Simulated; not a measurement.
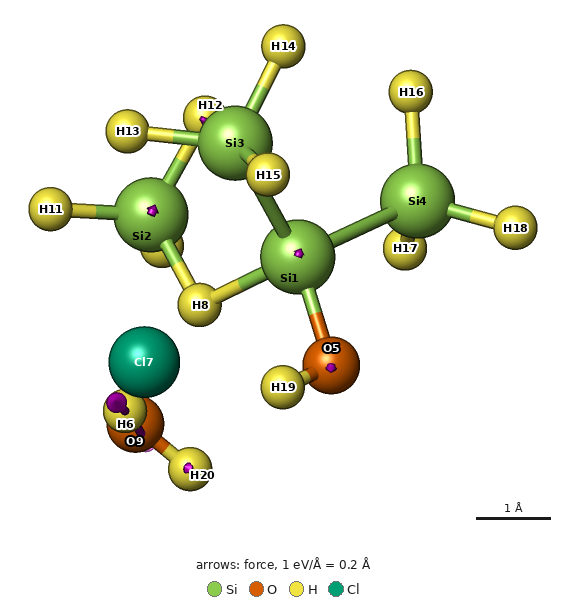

Starting geometry of Si4H13O2Cl (started from a transition state, displaced along its imaginary mode) with the computed forces as purple arrows. A ball-and-stick model, seen from a free direction.

The calculation used RKS PBE0-D4/def2-TZVP. Set-up: force threshold 0.005 eV/Å; at most 200 steps.

What follows when this structure is relaxed?

Answer. It isn't relaxed: the largest force vector, on an O atom, is 6.88 eV/Å. The final displacements have little in common with the starting forces (cosine between the two patterns 0.04). Over 73 accepted moves (74 points after the start) the energy falls by 214.9 kJ/mol. Largest force component: 5.7 eV/Å at the start, 0.0047 eV/Å at the end. The line search rejected the trial step at point 19 of the run, counted from 0. The largest moves after the best rigid fit, 2.51 Å, are those of H atoms. By element the largest moves are H 2.51 Å, Si 1.93 Å, O 1.43 Å, Cl 1.13 Å. Near-neighbour distances that change, for instance: H–Si 1.553 → 3.849 Å, Si–Si 2.658 → 4.741 Å, O–Si 2.966 → 1.666 Å, Cl–Si 3.230 → 4.336 Å. New bonds form: Cl–H (2.03 → 1.32 Å), O–Si (2.97 → 1.67 Å). Bonds break: H–O (0.89 → 1.71 Å), H–Si (1.55 → 3.85 Å). Among the angles between lasting bonds that change: O–Si–H 92.0° → 110.7°, Si–O–H 106.7° → 117.6°, Si–Si–Si 118.3° → 111.3°. Among other motions, groups turn about Si–Si by about 55°, Si–Si by about 35°.

The PBE0-D4/def2-TZVP run behind this (20 atoms in its input) took 2.6 min of wall time on one NVIDIA H100 GPU, with 4 threads of AMD EPYC 7R13. Launch command: `dft run in.yaml --threads 4 --pin off --events-out ev --progress --plain --max-ram 46080MiB --backend cuda --devices 0, --max-vram 37GiB`. The host and GPU were shared, and the program was a development build.
